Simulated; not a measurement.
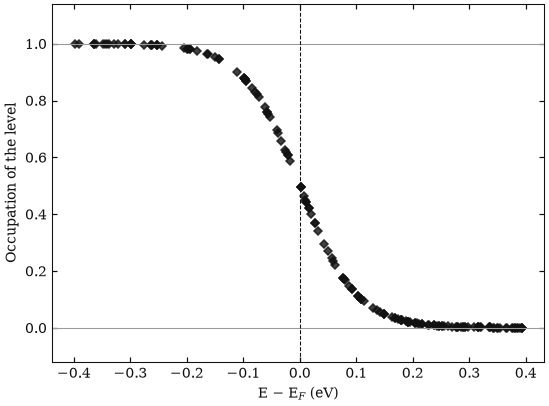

Occupations of the one-electron levels of the k mesh against their energy, from a run on EuY, space group Pm-3m, 2 atoms in the cell, with the program.

Name the smearing function and its width.

Answer. Fermi-Dirac smearing with a width of 0.05 eV. The occupations stay between 0 and 1 and have long exponential tails; the slope at the Fermi level is 1/(4 × width).

Run time: a run of the calculation behind this (2 atoms in its input) took 96 s on one thread of Intel Xeon Platinum 8259CL (Skylake/Cascade Lake). The host was shared, and the program was a development build.
